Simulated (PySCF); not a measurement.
Geometry relaxation, with input and output: CH₈OSi₂

CH₈OSi₂, computed with PBE0-D3(BJ)/def2-SVP geometry optimisation, gas phase (PySCF 2.14.0).

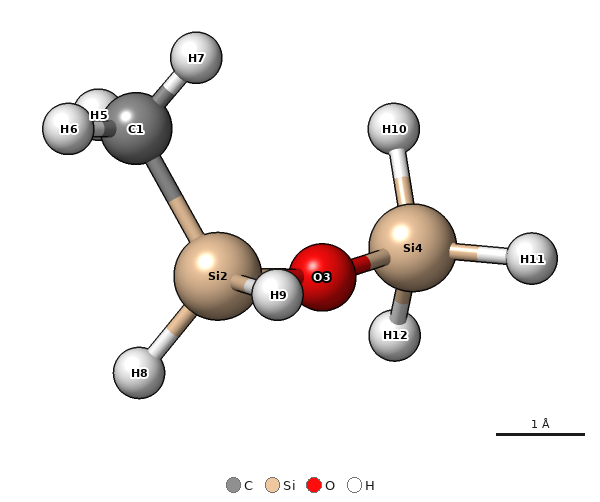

*The input geometry (ball-and-stick view, seen at a tilt; atoms are numbered from 1 in the order of the input).*

Summary:

- outcome: converged
- total energy: −696.557444 hartree
- dipole moment: 0.96 D
- point group: C1
- hardware: 1 CPU thread, shared host
- wall time: 15 s
- peak memory: 0.42 GiB

The input:
```
{"job": {"xc": "PBE0", "basis": "def2-SVP", "d3": "d3bj", "grid": 1, "shake": 0.01, "kind": "geom"}, "charge": 0, "multiplicity": 1}
C      1.907510    -0.541330     0.331110
Si     0.689460     0.729830    -0.456230
O     -0.841580     0.420640     0.020890
Si    -2.151160    -0.145270     0.680670
H      1.636840    -1.540880     0.027500
H      2.906630    -0.321260     0.014990
H      1.866450    -0.470370     1.412770
H      0.691380     0.619400    -1.918300
H      0.972520     2.106210     0.011760
H     -1.846250    -1.297760     1.535360
H     -2.756150     0.945760     1.478910
H     -3.035960    -0.533240    -0.427810
```

The first line tells a small driver script what to run in PySCF; the rest is the geometry in Å.

Run as:
```bash
OMP_NUM_THREADS=1 python <driver script> task.json out
```

The program's output:
```
step   0  E = -696.54842615  max force = 0.038123
step   1  E = -696.55683388  max force = 0.011633
step   2  E = -696.55737710  max force = 0.005882
step   3  E = -696.55743428  max force = 0.001593
step   4  E = -696.55744360  max force = 0.000298
optimisation converged
```

Trajectory as extended XYZ (Å, eV, eV/Å), 5 frames, from step=0 to step=4:
```
12
Properties=species:S:1:pos:R:3:forces:R:3 step=0 energy=-18954.04811
C     1.9075   -0.5413    0.3311   -1.4203   1.2401  -0.4373
Si    0.6895    0.7298   -0.4562    0.8836  -0.6586   0.7202
O    -0.8416    0.4206    0.0209    1.9598   0.7667  -0.9147
Si   -2.1512   -0.1453    0.6807   -1.9604  -0.3909   0.7698
H     1.6368   -1.5409    0.0275   -0.1254  -0.7133  -0.2047
H     2.9066   -0.3213    0.0150    1.0559   0.1309  -0.3423
H     1.8664   -0.4704    1.4128   -0.0425   0.0039   0.5562
H     0.6914    0.6194   -1.9183    0.2009   0.0685  -0.5228
H     0.9725    2.1062    0.0118    0.2755   0.2254  -0.0784
H    -1.8462   -1.2978    1.5354   -0.0076  -0.4668   0.3646
H    -2.7561    0.9458    1.4789   -0.2995   0.0433   0.2398
H    -3.0360   -0.5332   -0.4278   -0.5198  -0.2492  -0.1505
12
Properties=species:S:1:pos:R:3:forces:R:3 step=1 energy=-18954.27689
C     1.9277   -0.5020    0.2516   -0.0475   0.0692  -0.0570
Si    0.7139    0.7481   -0.4484    0.3323  -0.0903  -0.1260
O    -0.8254    0.4183    0.0488   -0.5982  -0.1635   0.2439
Si   -2.2160   -0.1738    0.7477    0.3870   0.1152  -0.1729
H     1.6730   -1.5255   -0.0716    0.0254   0.0684   0.0305
H     2.9556   -0.2775   -0.0889   -0.1425  -0.0149   0.0211
H     1.9215   -0.4734    1.3525    0.0094  -0.0314   0.0005
H     0.7749    0.7153   -1.9462   -0.0965  -0.0330   0.0718
H     1.1113    2.1271   -0.0239   -0.1050  -0.0267   0.0734
H    -1.9006   -1.3516    1.6154    0.0391   0.0329  -0.0253
H    -2.8686    0.8741    1.5904    0.0815   0.0218  -0.0412
H    -3.1945   -0.6122   -0.2961    0.1150   0.0523  -0.0188
12
Properties=species:S:1:pos:R:3:forces:R:3 step=2 energy=-18954.29167
C     1.9153   -0.5018    0.2536   -0.0040   0.0186   0.0097
Si    0.7130    0.7432   -0.4506    0.1028   0.0125  -0.0492
O    -0.8251    0.4152    0.0487   -0.3025  -0.0787   0.1112
Si   -2.2007   -0.1752    0.7484    0.2421   0.0865  -0.1114
H     1.6633   -1.5235   -0.0701    0.0054   0.0017  -0.0018
H     2.9390   -0.2761   -0.0857   -0.0008  -0.0107   0.0002
H     1.9083   -0.4774    1.3546    0.0015  -0.0047  -0.0073
H     0.7503    0.7088   -1.9449   -0.0178  -0.0202   0.0068
H     1.0817    2.1234   -0.0104   -0.0148  -0.0024   0.0286
H    -1.8747   -1.3503    1.6125   -0.0059  -0.0039   0.0098
H    -2.8361    0.8848    1.5846   -0.0021   0.0038   0.0104
H    -3.1615   -0.6041   -0.3095   -0.0039  -0.0025  -0.0070
12
Properties=species:S:1:pos:R:3:forces:R:3 step=3 energy=-18954.29323
C     1.9142   -0.5013    0.2528   -0.0024   0.0054   0.0047
Si    0.7123    0.7428   -0.4521    0.0309   0.0181  -0.0082
O    -0.8279    0.4156    0.0476   -0.0819  -0.0153   0.0176
Si   -2.1954   -0.1742    0.7480    0.0737   0.0293  -0.0334
H     1.6632   -1.5228   -0.0717   -0.0007  -0.0063  -0.0044
H     2.9381   -0.2769   -0.0855    0.0096  -0.0019  -0.0030
H     1.9067   -0.4785    1.3536   -0.0010   0.0007   0.0001
H     0.7433    0.7054   -1.9458   -0.0009  -0.0087  -0.0002
H     1.0737    2.1226   -0.0047    0.0016  -0.0046   0.0061
H    -1.8691   -1.3491    1.6130   -0.0080  -0.0045   0.0070
H    -2.8292    0.8863    1.5858   -0.0091  -0.0053   0.0094
H    -3.1570   -0.6029   -0.3098   -0.0117  -0.0068   0.0042
12
Properties=species:S:1:pos:R:3:forces:R:3 step=4 energy=-18954.29348
C     1.9131   -0.5010    0.2517    0.0005  -0.0016   0.0011
Si    0.7124    0.7441   -0.4536    0.0066   0.0041   0.0048
O    -0.8293    0.4177    0.0457   -0.0086   0.0107  -0.0153
Si   -2.1926   -0.1736    0.7483    0.0038  -0.0017   0.0045
H     1.6614   -1.5222   -0.0734   -0.0008  -0.0015  -0.0017
H     2.9378   -0.2781   -0.0859    0.0029   0.0002  -0.0011
H     1.9047   -0.4786    1.3525   -0.0003   0.0004  -0.0001
H     0.7429    0.7048   -1.9471    0.0006  -0.0021  -0.0006
H     1.0738    2.1230   -0.0039    0.0021  -0.0016   0.0001
H    -1.8652   -1.3484    1.6135   -0.0017  -0.0016   0.0020
H    -2.8282    0.8839    1.5891   -0.0022  -0.0027   0.0036
H    -3.1581   -0.6046   -0.3055   -0.0030  -0.0026   0.0027
```

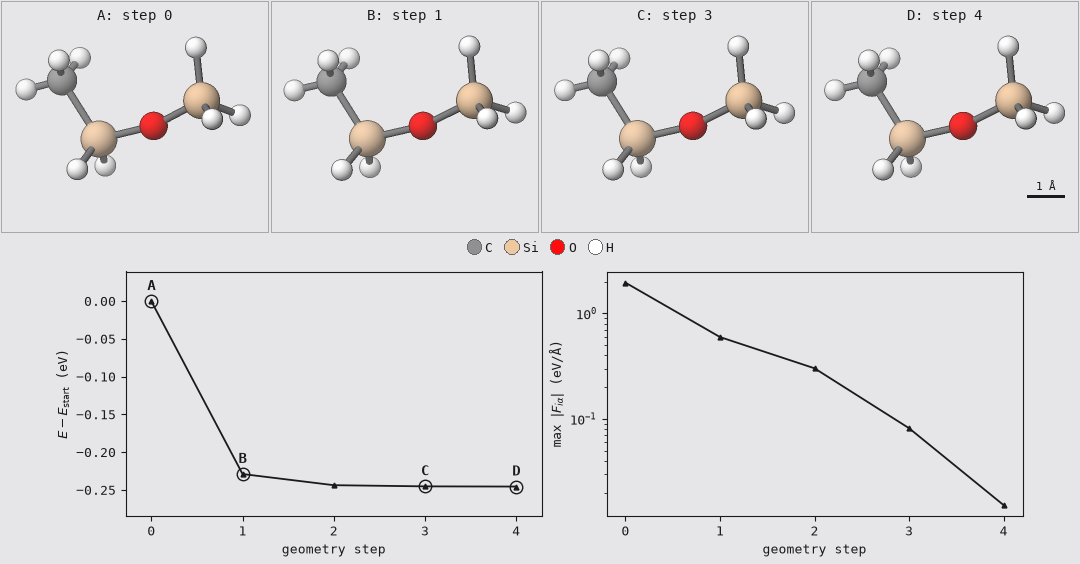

*Frames of the relaxation (ball-and-stick view, seen at a tilt) above the curves, on which the letters mark them (steps are counted from 0).*

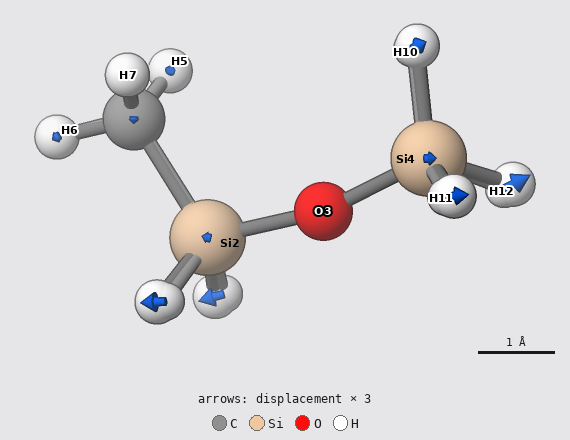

*Start (faint) and end (solid) with the displacements as blue arrows, magnified 3 times (ball-and-stick view, seen at a tilt). The two geometries are laid on each other by the best rigid fit.*

After 4 geometry steps the energy has fallen by 0.245 eV. Largest force component: 2 eV/Å at the start, 0.015 eV/Å at the end. The atom that moves furthest after the best rigid fit is H12 (0.14 Å). Largest moves by element: H 0.14 Å, Si 0.06 Å, C 0.03 Å, O 0.02 Å. Among the contacts that change: O3–Si4 1.572 → 1.644 Å, C1–Si2 1.929 → 1.868 Å, C1–H6 1.071 → 1.102 Å, Si4–H10 1.467 → 1.495 Å. Among the angles that change: H8–Si2–H9 112.6° → 108.7°, O3–Si4–H12 106.3° → 109.8°, O3–Si2–H9 105.2° → 108.5°. (Atoms are counted from 1 in the order of the input.)

Hardware used: one thread of Arm Neoverse V2. The machine was shared with other jobs.
